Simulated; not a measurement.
# Si₂NH₇: geometry relaxation (part 1 of 2)

System: Si₂NH₇.
Method: RHF/def2-SVP.

The input holds or restrains some coordinates. It belongs to a series of runs on one base structure; here: pulled along the bonds that form and break, towards end B. Figures and captions count atoms from 1; the log counts them from 0 in places.

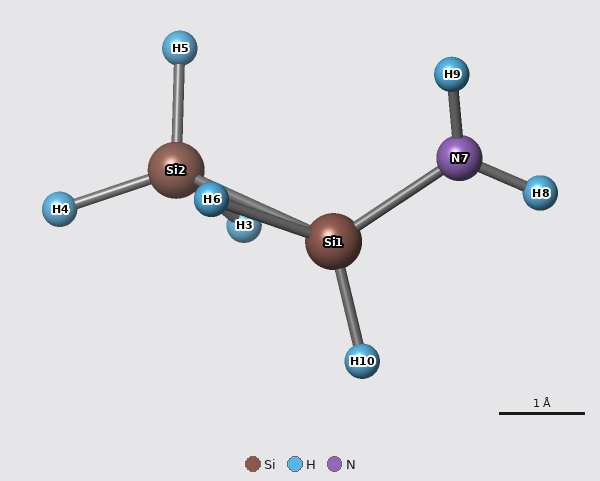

Fig. 1: The structure as given in the input (ball-and-stick view, seen at a tilt; atoms are numbered from 1 in the order of the input).

**Summary**

| quantity | value |
| --- | --- |
| outcome | converged under the restraints of the input |
| total energy | −17309.8024 eV |
| mean-field energy | −17309.8024 eV |
| largest force (length of the vector) at the end, held atoms and coordinates included | 0.761 eV/Å |
| hardware | 1 thread of AMD EPYC (Zen 5), 32 GiB of memory available, shared host |
| wall time | 13 s |
| peak memory | 0.17 GiB |

**Input**
```yaml
crystal:
  periodic: [false, false, false]
  atoms:
    - { symbol: Si, position_ang: [0.0, 0.0, 0.0] }
    - { symbol: Si, position_ang: [1.3097, 0.0, 2.0349] }
    - { symbol: H, position_ang: [-0.0051, -0.4067, 2.5222] }
    - { symbol: H, position_ang: [2.3193, -0.9353, 2.5222] }
    - { symbol: H, position_ang: [1.6149, 1.342, 2.5222] }
    - { symbol: H, position_ang: [1.6588, 0.0, 0.0648] }
    - { symbol: "N", position_ang: [-0.8572, 1.4851, -0.6061] }
    - { symbol: H, position_ang: [-1.8773, 1.43, -0.8888] }
    - { symbol: H, position_ang: [-0.3367, 2.4058, -0.6766] }
    - { symbol: H, position_ang: [-0.6877, -1.1914, -0.4862] }
basis:
  gaussian: { orbitals: def2-SVP }
hamiltonian:
  xc: hf
relax:
  f_tol: 0.15
  max_steps: 25
  restrain:
    - { distance: [1, 5], at: 1.46, k: 30.0 }
    - { distance: [0, 1], at: 3.42, k: 30.0 }
    - { distance: [0, 5], at: 2.66, k: 30.0 }
```

Run as:
```bash
dft run input.yaml --threads 1 --pin off --max-ram 2048MiB --backend cpu --events-out ev --progress --plain --runs-dir out
```

**Output**
```
The last accepted step is kept in [file] (removed where the run ends without a failure and the disk answers)
Engine: dft, x86_64-unknown-linux-gnu
Functional definition: HF
  exchange = exact_x
  correlation = 0
891 factors; integrals over basis functions are off by at most 4.2e-4 eV
mean field evaluation 1: about -17304.4619 eV, gradient 2.9e1 eV
mean field evaluation 2: about -17304.4840 eV, gradient 2.9e1 eV
mean field evaluation 4: about -17306.8111 eV, gradient 3.0e0 eV
mean field evaluation 8: about -17306.8591 eV, gradient 1.9e-1 eV
mean field -17306.86018745 eV, -636.0153808777 hartree, gradient 2.2e-5 eV, S^2 0.000000; 0 other end points of the search recorded, 0 dependent functions left out
the calculation of the forces begins
reference -17306.86018745 eV, -636.0153808777 hartree; 21, 21 occupied and 64, 64 virtual orbitals, 891 factors
relax step   1: F+E_penalty+E_count = -17306.86018745 eV  Δ(F+E_penalty+E_count) = +0.000e0 eV  max|allowed force component| = 4.055e0 eV/Å  E_restraint = 34.38652893 eV  max|allowed force component, restraints' pulls added| = 4.367e1 eV/Å  Δτ_max = 0.0000 Å  (36 SCF iters, accepted)
  distance Si 1 - H 5 = 2.0008 Å
  distance Si 0 - Si 1 = 2.4199 Å
  distance Si 0 - H 5 = 1.6601 Å
these checks for a lower state are left out or cut short: starts, cluster_reference, orbital_swaps, neighbouring_geometries, increment
891 factors; integrals over basis functions are off by at most 4.5e-4 eV
mean field evaluation 16: about -17305.5067 eV, gradient 5.6e-1 eV
mean field -17305.51269075 eV, -635.9658612871 hartree, gradient 5.9e-5 eV, S^2 0.000000; 0 other end points of the search recorded, 0 dependent functions left out
[... from here on the field's lines of each further geometry are left out, up to the last ...]
relax step   2: F+E_penalty+E_count = -17305.51269075 eV  Δ(F+E_penalty+E_count) = +1.347e0 eV  max|allowed force component| = 5.621e0 eV/Å  E_restraint = 20.28521016 eV  max|allowed force component, restraints' pulls added| = 3.001e1 eV/Å  Δτ_max = 0.1950 Å  (37 SCF iters, accepted)
relax step   3: F+E_penalty+E_count = -17304.48548817 eV  Δ(F+E_penalty+E_count) = +1.027e0 eV  max|allowed force component| = 5.301e0 eV/Å  E_restraint = 9.59281745 eV  max|allowed force component, restraints' pulls added| = 2.054e1 eV/Å  Δτ_max = 0.1917 Å  (67 SCF iters, accepted)
relax step   4: F+E_penalty+E_count = -17304.98865887 eV  Δ(F+E_penalty+E_count) = -5.032e-1 eV  max|allowed force component| = 5.889e0 eV/Å  E_restraint = 2.62534875 eV  max|allowed force component, restraints' pulls added| = 9.105e0 eV/Å  Δτ_max = 0.1971 Å  (43 SCF iters, accepted)
relax step   5: F+E_penalty+E_count = -17306.39579198 eV  Δ(F+E_penalty+E_count) = -1.407e0 eV  max|allowed force component| = 6.547e0 eV/Å  E_restraint = 0.36777964 eV  max|allowed force component, restraints' pulls added| = 4.387e0 eV/Å  Δτ_max = 0.1947 Å  (36 SCF iters, accepted)
relax step   6: F+E_penalty+E_count = -17308.02239285 eV  Δ(F+E_penalty+E_count) = -1.627e0 eV  max|allowed force component| = 4.010e0 eV/Å  E_restraint = 0.07883321 eV  max|allowed force component, restraints' pulls added| = 4.897e0 eV/Å  Δτ_max = 0.1949 Å  (33 SCF iters, accepted)
relax step   7: F+E_penalty+E_count = -17308.93653512 eV  Δ(F+E_penalty+E_count) = -9.141e-1 eV  max|allowed force component| = 2.053e0 eV/Å  E_restraint = 0.05979235 eV  max|allowed force component, restraints' pulls added| = 2.053e0 eV/Å  Δτ_max = 0.1949 Å  (30 SCF iters, accepted)
relax step   8: F+E_penalty+E_count = -17309.26802240 eV  Δ(F+E_penalty+E_count) = -3.315e-1 eV  max|allowed force component| = 1.604e0 eV/Å  E_restraint = 0.02788042 eV  max|allowed force component, restraints' pulls added| = 1.793e0 eV/Å  Δτ_max = 0.1949 Å  (30 SCF iters, accepted)
relax step   9: F+E_penalty+E_count = -17309.42638222 eV  Δ(F+E_penalty+E_count) = -1.584e-1 eV  max|allowed force component| = 2.256e0 eV/Å  E_restraint = 0.13513292 eV  max|allowed force component, restraints' pulls added| = 2.345e0 eV/Å  Δτ_max = 0.1902 Å  (30 SCF iters, accepted)
relax step  10: F+E_penalty+E_count = -17309.48829763 eV  Δ(F+E_penalty+E_count) = -6.192e-2 eV  max|allowed force component| = 1.349e0 eV/Å  E_restraint = 0.01340009 eV  max|allowed force component, restraints' pulls added| = 8.791e-1 eV/Å  Δτ_max = 0.0815 Å  (31 SCF iters, accepted)
relax step  11: F+E_penalty+E_count = -17309.53161942 eV  Δ(F+E_penalty+E_count) = -4.332e-2 eV  max|allowed force component| = 8.738e-1 eV/Å  E_restraint = 0.00560673 eV  max|allowed force component, restraints' pulls added| = 5.497e-1 eV/Å  Δτ_max = 0.1906 Å  (31 SCF iters, accepted)
relax step  12: F+E_penalty+E_count = -17309.57636424 eV  Δ(F+E_penalty+E_count) = -4.474e-2 eV  max|allowed force component| = 1.029e0 eV/Å  E_restraint = 0.01032984 eV  max|allowed force component, restraints' pulls added| = 1.029e0 eV/Å  Δτ_max = 0.1938 Å  (30 SCF iters, accepted)
relax step  13: F+E_penalty+E_count = -17309.62728350 eV  Δ(F+E_penalty+E_count) = -5.092e-2 eV  max|allowed force component| = 8.517e-1 eV/Å  E_restraint = 0.00877203 eV  max|allowed force component, restraints' pulls added| = 8.517e-1 eV/Å  Δτ_max = 0.1959 Å  (30 SCF iters, accepted)
relax step  14: F+E_penalty+E_count = -17309.68633716 eV  Δ(F+E_penalty+E_count) = -5.905e-2 eV  max|allowed force component| = 6.737e-1 eV/Å  E_restraint = 0.00712705 eV  max|allowed force component, restraints' pulls added| = 6.328e-1 eV/Å  Δτ_max = 0.2000 Å  (30 SCF iters, accepted)
relax step  15: F+E_penalty+E_count = -17309.72494590 eV  Δ(F+E_penalty+E_count) = -3.861e-2 eV  max|allowed force component| = 7.184e-1 eV/Å  E_restraint = 0.00577996 eV  max|allowed force component, restraints' pulls added| = 7.183e-1 eV/Å  Δτ_max = 0.1946 Å  (30 SCF iters, accepted)
relax step  16: F+E_penalty+E_count = -17309.75369998 eV  Δ(F+E_penalty+E_count) = -2.875e-2 eV  max|allowed force component| = 7.959e-1 eV/Å  E_restraint = 0.00713403 eV  max|allowed force component, restraints' pulls added| = 4.489e-1 eV/Å  Δτ_max = 0.1967 Å  (30 SCF iters, accepted)
relax step  17: F+E_penalty+E_count = -17309.79317941 eV  Δ(F+E_penalty+E_count) = -3.948e-2 eV  max|allowed force component| = 6.523e-1 eV/Å  E_restraint = 0.00576550 eV  max|allowed force component, restraints' pulls added| = 1.240e-1 eV/Å  Δτ_max = 0.2000 Å  (29 SCF iters, accepted)
relax step  18: F+E_penalty+E_count = -17309.79768946 eV  Δ(F+E_penalty+E_count) = -4.510e-3 eV  max|allowed force component| = 6.356e-1 eV/Å  E_restraint = 0.01971407 eV  max|allowed force component, restraints' pulls added| = 7.253e-1 eV/Å  Δτ_max = 0.1825 Å  (29 SCF iters, rejected (line search))
the calculation of the forces begins
reference -17309.80240859 eV, -636.1235055102 hartree; 21, 21 occupied and 64, 64 virtual orbitals, 893 factors
relax step  19: F+E_penalty+E_count = -17309.80240859 eV  Δ(F+E_penalty+E_count) = -9.229e-3 eV  max|allowed force component| = 7.450e-1 eV/Å  E_restraint = 0.00657160 eV  max|allowed force component, restraints' pulls added| = 1.499e-1 eV/Å  Δτ_max = 0.0888 Å  (29 SCF iters, accepted)
  distance Si 1 - H 5 = 1.4677 Å
  distance Si 0 - Si 1 = 3.4379 Å
  distance Si 0 - H 5 = 2.6524 Å
```

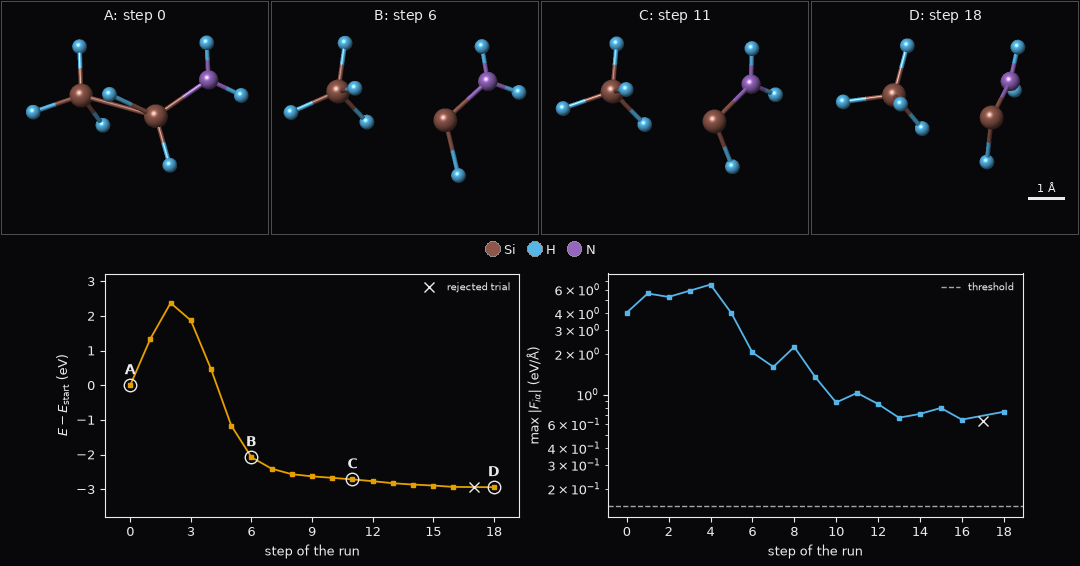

Fig. 2: Frames of the restrained relaxation (ball-and-stick view, seen at a tilt) above the curves, on which the letters mark them (the first geometry is step 0 here and step 1 in the log).

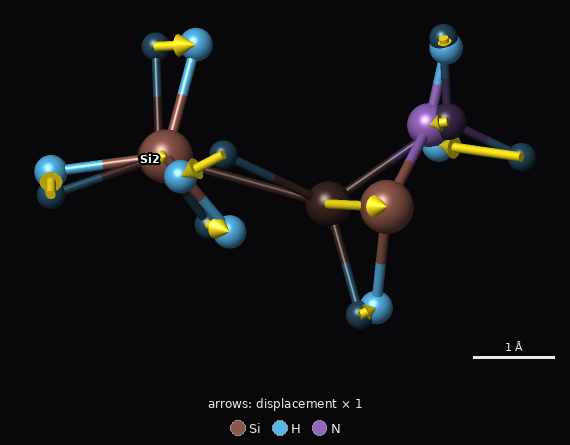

Fig. 3: Start (faint) and end (solid) with the displacements as yellow arrows, at true length (ball-and-stick view, seen at a tilt). The two geometries are laid on each other by the best rigid fit. H8 moves most after the best rigid fit: 1.28 Å. By element the largest moves are H 1.28 Å, Si 1.26 Å, N 0.25 Å. Distances before and after: Si1–Si2 2.420 → 3.438 Å, Si1–H6 1.660 → 2.652 Å, Si2–H6 2.001 → 1.468 Å, Si1–N7 1.819 → 1.714 Å. New bonds form: Si2–H6 (2.00 → 1.47 Å). Bonds break: Si1–H6 (1.66 → 2.65 Å), Si1–Si2 (2.42 → 3.44 Å). Among the angles that change: N7–Si1–H10 109.5° → 96.4°, H8–N7–H9 120.0° → 111.7°, Si1–N7–H8 120.0° → 126.9°. The energy falls by 2.942 eV in 18 geometry steps. The largest force component goes from 4.1 to 0.74 eV/Å. The line search rejected the trial step at point 17 (counted from 0) and went back. (Atoms are counted from 1 in the order of the input.)

```
893 factors; integrals over basis functions are off by at most 6.6e-4 eV
mean field -17309.80240859 eV, -636.1235055102 hartree, gradient 2.2e-5 eV, S^2 0.000000; 1 other end points of the search recorded, 0 dependent functions left out
the calculation of the forces begins
reference -17309.80240859 eV, -636.1235055102 hartree; 21, 21 occupied and 64, 64 virtual orbitals, 893 factors
Total energy: -17309.80240859 eV, -636.1235055102 hartree
Atom 0 at    -0.041781     0.034720    -1.257999 Å, force    -0.162293     0.061803    -0.483942 eV/Å
Atom 1 at     1.312798     0.031330     1.901780 Å, force     0.115493     0.104241     0.744956 eV/Å
Atom 2 at    -0.067401    -0.453644     2.116856 Å, force     0.031806     0.020419    -0.019122 eV/Å
Atom 3 at     2.193408    -0.568830     2.932865 Å, force     0.002178    -0.012205     0.002170 eV/Å
Atom 4 at     1.367489     1.505129     2.027678 Å, force    -0.003708    -0.022222    -0.029544 eV/Å
Atom 5 at     1.820201    -0.375183     0.585916 Å, force     0.000405    -0.087082    -0.266174 eV/Å
Atom 6 at    -0.734965     1.364486    -0.428819 Å, force     0.056311    -0.019316     0.024501 eV/Å
Atom 7 at    -1.416364     1.326224     0.304825 Å, force    -0.041711    -0.012158    -0.019514 eV/Å
Atom 8 at    -0.466500     2.308021    -0.636483 Å, force    -0.008432    -0.022421     0.008470 eV/Å
Atom 9 at    -0.828185    -1.042752    -0.538019 Å, force     0.009950    -0.011060     0.038198 eV/Å
Dipole moment:    -0.197679     0.281699     0.239284 e Å
```

**Trajectory as extended XYZ (Å, eV, eV/Å), 19 frames, from step=1 to step=19**
```
10
Properties=species:S:1:pos:R:3:forces:R:3 step=1 energy=-17306.86019
Si    0.0000    0.0000    0.0000    2.5402   2.4264   0.1826
Si    1.3097    0.0000    2.0349   -4.0551   0.0550   1.2674
H    -0.0051   -0.4067    2.5222    0.0796  -0.4340   2.7472
H     2.3193   -0.9353    2.5222    0.4681  -0.3837  -0.8500
H     1.6149    1.3420    2.5222    0.2243   0.4393  -0.2296
H     1.6588    0.0000    0.0648   -1.0242  -0.0915  -3.7140
N    -0.8572    1.4851   -0.6061    0.6144  -0.0962  -0.0033
H    -1.8773    1.4300   -0.8888    2.6059   0.4825   0.6329
H    -0.3367    2.4058   -0.6766   -1.7704  -2.0942   0.0100
H    -0.6877   -1.1914   -0.4862    0.3173  -0.3036  -0.0433
10
Properties=species:S:1:pos:R:3:forces:R:3 step=2 energy=-17305.51269
Si   -0.1624    0.0075   -0.1076    4.5712   2.3237   3.8506
Si    1.3645    0.0002    2.0634   -5.6206  -0.0039  -0.6001
H     0.0022   -0.4079    2.5388    0.9986  -0.2165   2.1875
H     2.3278   -0.9419    2.5191    1.1253  -0.8099  -0.4901
H     1.6179    1.3474    2.5220    0.3986   0.6545  -0.2066
H     1.7629   -0.0005    0.1444   -1.2569  -0.1003  -2.6087
N    -0.8668    1.4972   -0.6141   -0.1669   0.7864  -0.9956
H    -1.8667    1.4361   -0.8873    1.7387   0.7573   0.2584
H    -0.3448    2.3965   -0.6765   -1.4380  -1.5722  -0.0800
H    -0.6958   -1.2051   -0.4936   -0.3500  -1.8190  -1.3154
```
